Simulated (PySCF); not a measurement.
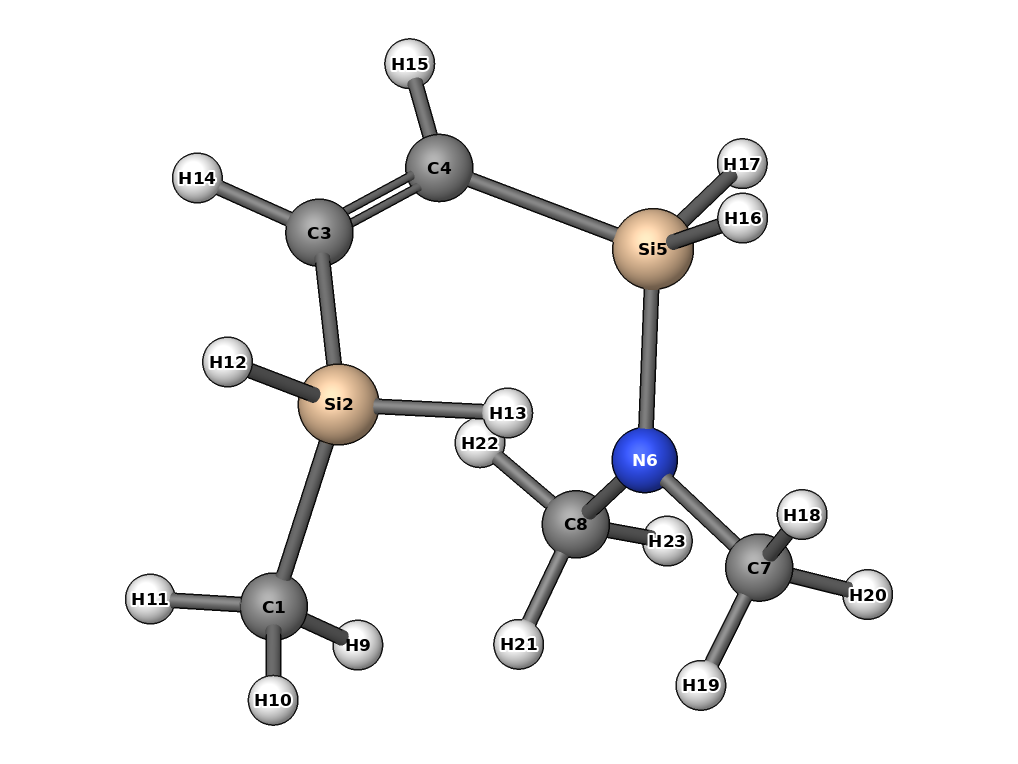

The questions are on isotropic NMR shieldings of the C atoms. The computed structure is the end point of a PBE0-D3(BJ)/def2-SVP optimisation. No frequency run is at hand to confirm it as a minimum. Level of theory: GIAO ωB97X-D/pcSseg-1 NMR shielding, non-relativistic, gas phase (PySCF 2.14.0).

Which C atom is the most shielded (lowest chemical shift)?

C1 (190.9 ppm).

Which C atom is the least shielded (highest chemical shift)?

C3 (21.3 ppm).

How wide is the range of C shifts?

169.6 ppm.

List the isotropic NMR shieldings of the C atoms.

```csv
atom,σ (ppm)
C1,190.9
C3,21.3
C4,27.1
C7,144.0
C8,145.7
```

The wB97X-D/pcSseg-1 NMR shielding run behind this (23 atoms in its input) took 44 s of wall time on one thread of Intel Xeon 6975P-C, with a peak memory of 1.2 GiB. The host was shared, so the time is rough.
